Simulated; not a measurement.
# Convergence of a linear-scaling basis for glassy 72SiO2-16K2O-12SrO (mol %) (92 atoms), part 2 of 3

Aim: test how closely localised support functions follow the reference on glassy 72SiO2-16K2O-12SrO (mol %) (92 atoms), and at what cost. A setting counts as converged where the r.m.s. difference of forces stays under 1 % of the r.m.s. force.

Kohn-Sham DFT, PBE, PAW (set soft_2), plane waves.

The cell: 23 Si, 10 K, 4 Sr and 55 O. The quench rate of 50 K/ps is orders of magnitude faster than experiment. The starting topology of bonds comes from the classical model. The Brillouin zone is sampled at Γ only, in a cell whose shortest periodic width is 11 Å.

So far. Step 3 (Support functions low): Forces differ from the reference by 0.46 meV/Å r.m.s., 0.050 % of their size, well within a tolerance of 1 %; the energy by -4.8 meV/atom. It took 5 min and 13 cycles; the reference's time can't be set against it, since the two runs asked for unlike analyses. Step 4 (Support functions medium): Forces differ from the reference by 0.4 meV/Å r.m.s., 0.044 % of their size, well within a tolerance of 1 %; the energy by -4.8 meV/atom.

### Step 5. Support functions medium, spacing 0.33 Å

Level of this step: Kohn-Sham DFT, PBE, PAW (set soft_2), localised support functions (medium).

The grid spacing sets how fine a wave the support functions can hold. Besides, the program derives a nominal cutoff of 464 eV for this run, against the reference's 420.

Contents of input.yaml:

```yaml
crystal:
  lattice:
    - [11.35349, 0.0, 0.0]
    - [0.0, 11.35349, 0.0]
    - [0.0, 0.0, 11.35349]
  atoms:
    [... the 92 atom lines of step 2 ...]
kpoints:
  mp_grid: { grid: [1, 1, 1] }
hamiltonian:
  xc: pbe
scf:
  occupations: { method: gaussian, width: 0.025 }
  eigensolver: { kind: { support_functions: { accuracy: medium, spacing: 0.33 } } }
  max_iter: 150
output:
  forces: true
  eigenvalues: true
```

Launch:

```console
> dft run input.yaml --threads 4 --pin off --max-ram 8192MiB --backend cpu --events-out ev --progress --plain --runs-dir out
```

Numbers of over 12 decimals in the logs are rounded to 6 here.

Output:

```text
[...]
Crystal: 92 atoms, lattice volume = 1463.485 Å³
Basis set: ecut = 464 eV, 33131 PW (Γ), exchange–correlation on 160×160×160 points (8 copies of the dense FFT grid, shifted against one another)
Bands: 332, of which v1, the nominal top of the filled ones, is band 276 counted from 1 (275 counted from 0)
Symmetry: 1 space group operations
k-points: 1
[...]
SCF iter   1: F=—  HF=-75468.824303 eV  |F-HF|=—  |Δ(HF+E_count)|=         —  Δρ=8.79e-2  dr2=1.36e2  ethr=1.00e-1
[...]
SCF iter  14: F=-75484.800179 eV  HF=-75484.800179 eV  |F-HF|=4.35e-9  |Δ(HF+E_count)|=   2.05e-3  Δρ=6.09e-6  dr2=8.09e-7  ethr=6.71e-10
SCF 1 converged in 14 iterations: F = -75484.826954 eV  dr2 = 8.09e-7
[...]
SCF converged after 14 iterations
[...]
Free energy (F): -75484.826954 eV
[...]
Internal energy: -75484.826954 eV  (E = F + TS)
E sigma→0 (E₀):  -75484.826954 eV
Fermi energy:    5.809934 eV
[...]
--- Forces (eV/Å), atoms counted from 1 ---
  atom   1  Si    -0.11941854    -0.11944435     0.64235643
  atom   2  Si     0.08853235    -1.35709230    -1.67960853
  atom   3  Si    -0.22332140     0.18042948     0.53924306
  atom   4  Si     2.10100211     0.09713305     0.27338901
  atom   5  Si    -0.09670073    -0.55284071    -0.81142945
  atom   6  Si    -0.77393106     0.75551277    -0.17978763
  atom   7  Si     0.93280727    -1.11263808     0.69436728
  atom   8  Si    -1.77404028     0.59998860     0.53519643
  atom   9  Si     1.04217256    -0.26820957     1.20483913
  atom  10  Si    -0.32634141    -0.42856417    -1.11593709
  atom  11  Si     0.48459487    -0.13592177     0.26787967
  atom  12  Si     0.25262041     1.21210865     0.02562782
  atom  13  Si     0.15777848     1.43690965     0.05292701
  atom  14  Si     0.73603503     1.38689003     1.32170930
[...]
atom  91  O      0.99645866    -0.33694125     0.91388110
  atom  92  O      0.39591567     0.48125166     1.41688396
  max |Σ_I F_I| component: 5.42e-1 eV/Å
--- Band table (eV) ---
[...]
```

The job ended after 1.9 min (4 threads of AMD EPYC 7R43, shared host; peak memory 2.1 GiB).

The program notes that the forces don't sum to zero within tolerance and the grid leaves an egg-box force.

Forces differ from the reference by 44 meV/Å r.m.s., 4.8 % of their size, over a tolerance of 1 %; the energy by +30 meV/atom and the gap by -0.026 eV. It took 1.9 min and 14 cycles; the reference's time can't be set against it, since the two runs asked for unlike analyses. The setting is coarser than the default on purpose.

### Step 6. Support functions medium, spacing 0.275 Å

The grid spacing sets how fine a wave the support functions can hold. Besides, the program derives a nominal cutoff of 464 eV for this run, against the reference's 420.

input.yaml, the sections that differ from step 5:

```yaml
scf:
  occupations: { method: gaussian, width: 0.025 }
  eigensolver: { kind: { support_functions: { accuracy: medium, spacing: 0.275 } } }
  max_iter: 150
# crystal, kpoints, hamiltonian, output: as in step 5
```

Output:

```text
[...]
Crystal: 92 atoms, lattice volume = 1463.485 Å³
Basis set: ecut = 464 eV, 33131 PW (Γ), exchange–correlation on 160×160×160 points (8 copies of the dense FFT grid, shifted against one another)
Bands: 332, of which v1, the nominal top of the filled ones, is band 276 counted from 1 (275 counted from 0)
Symmetry: 1 space group operations
k-points: 1
[...]
SCF iter   1: F=—  HF=-75474.870629 eV  |F-HF|=—  |Δ(HF+E_count)|=         —  Δρ=8.93e-2  dr2=1.41e2  ethr=1.00e-1
[...]
SCF iter  14: F=-75488.325924 eV  HF=-75488.325924 eV  |F-HF|=7.26e-7  |Δ(HF+E_count)|=   1.89e-3  Δρ=1.02e-5  dr2=1.76e-6  ethr=1.02e-9
SCF 1 converged in 14 iterations: F = -75488.350674 eV  dr2 = 1.76e-6
[...]
SCF converged after 14 iterations
[...]
Free energy (F): -75488.350674 eV
[...]
Internal energy: -75488.350674 eV  (E = F + TS)
E sigma→0 (E₀):  -75488.350674 eV
Fermi energy:    5.814508 eV
[...]
--- Forces (eV/Å), atoms counted from 1 ---
  atom   1  Si    -0.11506404    -0.12187076     0.64064001
  atom   2  Si     0.07264667    -1.36463623    -1.67910777
  atom   3  Si    -0.17970664     0.15784311     0.53799643
  atom   4  Si     2.09280938     0.08964880     0.26900590
  atom   5  Si    -0.09157113    -0.52753621    -0.82277246
  atom   6  Si    -0.78664250     0.75758808    -0.16404681
  atom   7  Si     0.89825994    -1.13104209     0.66009735
  atom   8  Si    -1.77870758     0.59580105     0.54392620
  atom   9  Si     1.05156579    -0.32197725     1.20607793
  atom  10  Si    -0.35580709    -0.44822195    -1.13297652
  atom  11  Si     0.47694705    -0.20354847     0.26073943
  atom  12  Si     0.25070478     1.22171634     0.04254399
  atom  13  Si     0.17183523     1.43278244     0.08870906
  atom  14  Si     0.73627139     1.41581776     1.30959851
[...]
atom  91  O      0.92694424    -0.34163337     0.82694993
  atom  92  O      0.44165468     0.51809121     1.38933861
  max |Σ_I F_I| component: 4.33e-2 eV/Å
--- Band table (eV) ---
[...]
```

It took 2.8 min on 4 threads; peak memory 2.6 GiB; 10 min of CPU time.

Forces differ from the reference by 4.3 meV/Å r.m.s., 0.47 % of their size, within a tolerance of 1 %; the energy by -8.2 meV/atom. It took 2.8 min and 14 cycles; the reference's time can't be set against it, since the two runs asked for unlike analyses. The setting is coarser than the default on purpose.

### Step 7. The ladder side by side

Differences are against the plane-wave reference (Kohn-Sham DFT, PBE, PAW (set soft_2), plane waves), whose r.m.s. force component is 0.916 eV/Å. Energies are set beside the reference only for runs with its functional, potentials and electron count. Times are for 4 threads of AMD EPYC 7R43, shared host. The reference's time includes the DOS, the stress and grids, which some other runs skip.

| run | Δ force, r.m.s. (meV/Å) | share of r.m.s. force (%) | Δ energy (meV/atom) | Δ gap (eV) | cycles | time | host memory (GiB) |
| --- | --- | --- | --- | --- | --- | --- | --- |
| reference | - | - | - | - | 9 | 36 s | 1.9 |
| support functions low | 0.459 | 0.0501 | -4.77 | 3.0e-4 | 13 | 5 min | 4.9 |
| support functions medium | 0.4 | 0.0437 | -4.77 | -3.0e-4 | 14 | 4.8 min | 5.0 |
| support functions medium, spacing 0.33 Å | 43.8 | 4.78 | 30.1 | -0.0261 | 14 | 1.9 min | 2.1 |
| support functions medium, spacing 0.275 Å | 4.28 | 0.467 | -8.21 | -5.0e-4 | 14 | 2.8 min | 2.6 |

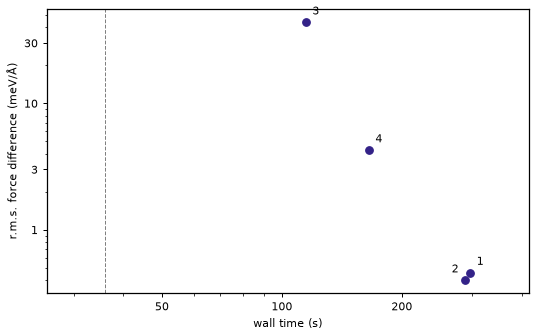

Force difference from the reference against wall time; the dashed line marks the reference's time. Points: 1 support functions low; 2 support functions medium; 3 support functions medium, spacing 0.33 Å; 4 support functions medium, spacing 0.275 Å.

### Step 8. The reference in detail

The comparisons rest on this run, so its electronic structure is set out here.

Neighbours are counted within 2.08 Å (O-Si), 3.43 Å (O-K), 3.08 Å (O-Sr).

Length of the force by element and coordination:

| element | coordination | atoms | mean length of the force (eV/Å) | spread | least | most |
| --- | --- | --- | --- | --- | --- | --- |
| K | all | 10 | 0.451 | 0.247 | 0.0927 | 0.812 |
| K | 5 | 3 | 0.362 | 0.122 | 0.260 | 0.534 |
| K | 6 | 6 | 0.512 | 0.291 | 0.0927 | 0.812 |
| K | 7 | 1 | 0.346 | 0 | 0.346 | 0.346 |
| O | all | 55 | 1.67 | 0.706 | 0.541 | 3.15 |
| O | 2 | 15 | 1.29 | 0.569 | 0.541 | 2.73 |
| O | 3 | 23 | 1.52 | 0.645 | 0.783 | 3.15 |
| O | 4 | 14 | 2.17 | 0.608 | 1.11 | 2.94 |
| O | 5 | 3 | 2.38 | 0.207 | 2.12 | 2.62 |
| Si | all | 23 | 1.34 | 0.468 | 0.573 | 2.16 |
| Sr | all | 4 | 0.781 | 0.183 | 0.559 | 1.05 |
| Sr | 4 | 2 | 0.940 | 0.109 | 0.831 | 1.05 |
| Sr | 5 | 1 | 0.683 | 0 | 0.683 | 0.683 |
| Sr | 7 | 1 | 0.559 | 0 | 0.559 | 0.559 |

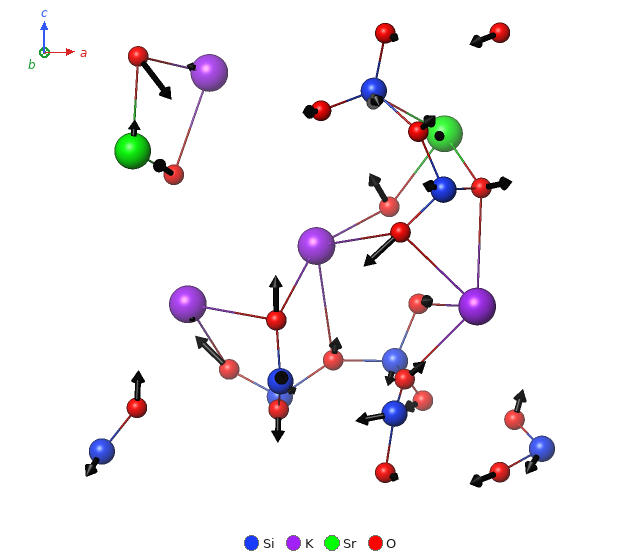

Forces as arrows; the longest in the cell is 3.15 eV/Å. Drawn is a slice 5 Å thick, seen along the normal of the ac plane. Bonds to atoms that aren't drawn are left out.

Löwdin charges by element and coordination (they lack the spilled electrons, 0.073 e an atom on average):

| element | coordination | atoms | mean charge (e) | spread | least | most |
| --- | --- | --- | --- | --- | --- | --- |
| K | all | 10 | 0.860 | 0.0122 | 0.841 | 0.881 |
| K | 5 | 3 | 0.856 | 0.0056 | 0.848 | 0.861 |
| K | 6 | 6 | 0.864 | 0.0134 | 0.841 | 0.881 |
| K | 7 | 1 | 0.848 | 0 | 0.848 | 0.848 |
| O | all | 55 | -0.883 | 0.0955 | -1.06 | -0.787 |
| O | 2 | 15 | -0.832 | 0.0615 | -0.997 | -0.787 |
| O | 3 | 23 | -0.853 | 0.0711 | -1.04 | -0.797 |
| O | 4 | 14 | -0.954 | 0.0968 | -1.06 | -0.813 |
| O | 5 | 3 | -1.03 | 0.0136 | -1.05 | -1.02 |
| Si | all | 23 | 1.72 | 0.0582 | 1.56 | 1.79 |
| Sr | all | 4 | 1.80 | 0.0076 | 1.79 | 1.81 |
| Sr | 4 | 2 | 1.80 | 0.0077 | 1.79 | 1.81 |
| Sr | 5 | 1 | 1.81 | 0 | 1.81 | 1.81 |
| Sr | 7 | 1 | 1.79 | 0 | 1.79 | 1.79 |

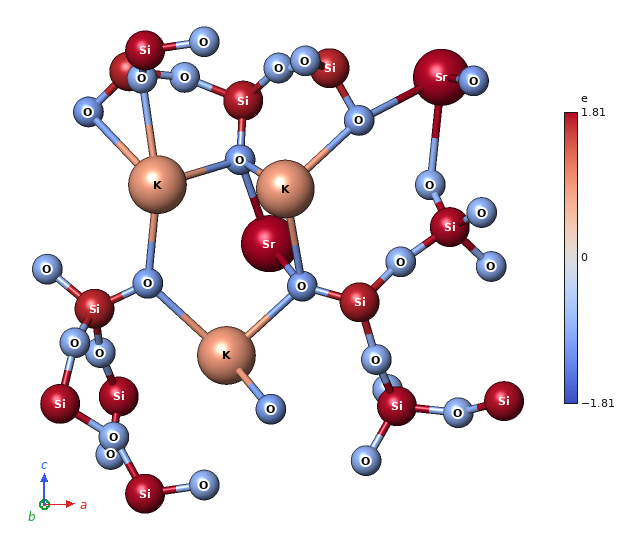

Atoms coloured by Löwdin charge. Drawn is a slice 5 Å thick, seen along the normal of the ac plane.

States in the cell by windows of 1 eV, zero at the Fermi level; the larger projections on atomic orbitals stand beside the total:

| from (eV) | to (eV) | total | O p | Si p | K p |
| --- | --- | --- | --- | --- | --- |
| -18 | -17 | 21.9 | 0.4 | 0.9 | 0.1 |
| -17 | -16 | 5.9 | 0.1 | 0.2 | 0.0 |
| -16 | -15 | 14.4 | 0.1 | 0.0 | 14.2 |
| -15 | -14 | 30.4 | 0.3 | 0.1 | 29.8 |
| -14 | -13 | 15.2 | 0.2 | 0.0 | 14.9 |
| -13 | -12 | 6.1 | 4.0 | 0.3 | 0.0 |
| -12 | -11 | 10.5 | 7.2 | 0.8 | 0.0 |
| -11 | -10 | 12.4 | 8.8 | 1.4 | 0.0 |
| -10 | -9 | 21.0 | 15.8 | 3.5 | 0.0 |
| -9 | -8 | 21.7 | 16.9 | 4.1 | 0.0 |
| -8 | -7 | 11.7 | 9.4 | 1.4 | 0.0 |
| -7 | -6 | 47.1 | 39.8 | 3.7 | 0.1 |
| -6 | -5 | 60.0 | 53.7 | 2.6 | 0.1 |
| -5 | -4 | 55.3 | 51.3 | 1.5 | 0.1 |
| -4 | -3 | 49.3 | 46.3 | 1.0 | 0.1 |
| -3 | -2 | 26.3 | 24.6 | 0.7 | 0.1 |
| -2 | -1 | 8.4 | 8.0 | 0.1 | 0.0 |
| -1 | 0 | 0.1 | 0.1 | 0.0 | 0.0 |
| 0 | 1 | 0.4 | 0.0 | 0.0 | 0.0 |
| 1 | 2 | 1.6 | 0.0 | 0.0 | 0.0 |
| 2 | 3 | 8.8 | 0.5 | 0.4 | 0.0 |
| 3 | 4 | 25.9 | 1.1 | 2.7 | 0.0 |
| 4 | 5 | 40.9 | 2.0 | 7.0 | 0.0 |

Between -26 and -18 eV lie 106 more states.

The stored curve holds about 524 of the 552 electrons; the rest, give or take the few that broadening carries across the Fermi level, lie in deeper levels below its range.

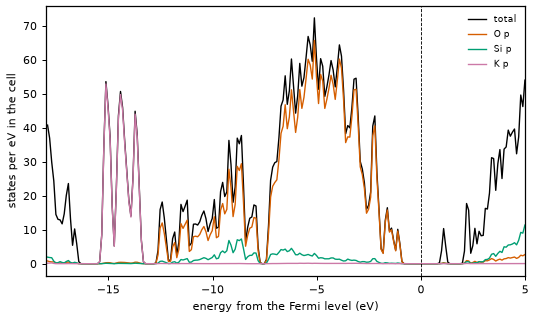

Total and projected density of states, with the broadening of the input.

The levels nearest the highest filled one (over half full), pooled over k-points and spins:

| level less the highest filled one (eV) | occupation |
| --- | --- |
| -1.01 | 2 |
| -0.926 | 2 |
| -0.594 | 2 |
| -0.495 | 2 |
| -0.290 | 2 |
| 0 | 2 |
| 2.19 | 0 |
| 3.31 | 0 |
| 3.33 | 0 |
| 3.67 | 0 |
| 3.92 | 0 |
| 4.16 | 0 |

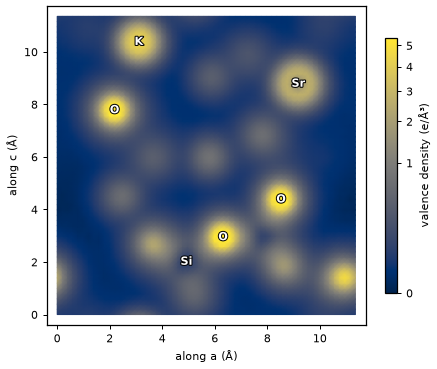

Valence density in the ac plane at fractional y = 0.053, with atoms of Si and K and Sr and O within 0.2 Å of it. It is the smooth field of the valence electrons, not physical close to the nuclei. The colour scale is stretched toward low values.

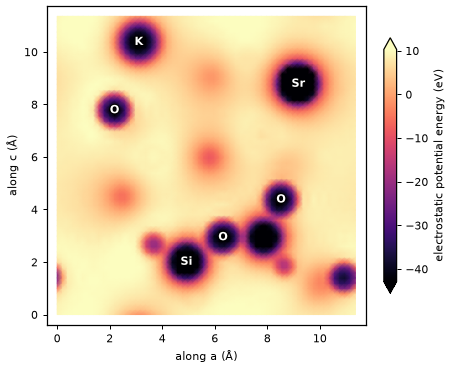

Electrostatic potential energy in the ac plane at fractional y = 0.053, with atoms of Si and K and Sr and O within 0.2 Å of it. With pseudopotentials it is smooth inside the atoms' cores, unlike the true potential.

Forces differ by site in this geometry: O atoms with 4 neighbours bear 2.2 eV/Å on average, against 1.5 eV/Å for those with 3. Mean Löwdin charges: K +0.86, O -0.88, Si +1.72, Sr +1.80 e (they miss 1.2 % of the electrons, so they add up to more than the cell's charge).

(Part 2 of 3 ends here.)

[Logs are printed without paths, hosts, clocks, repeated set-up lines and the standing remarks that a program may print on its own settings, such as how far it seeks lower states.]

[Hosts, paths, dates, database ids (printed as entryN), source tags and the programs' standing remarks are cut or masked in the printed files.]
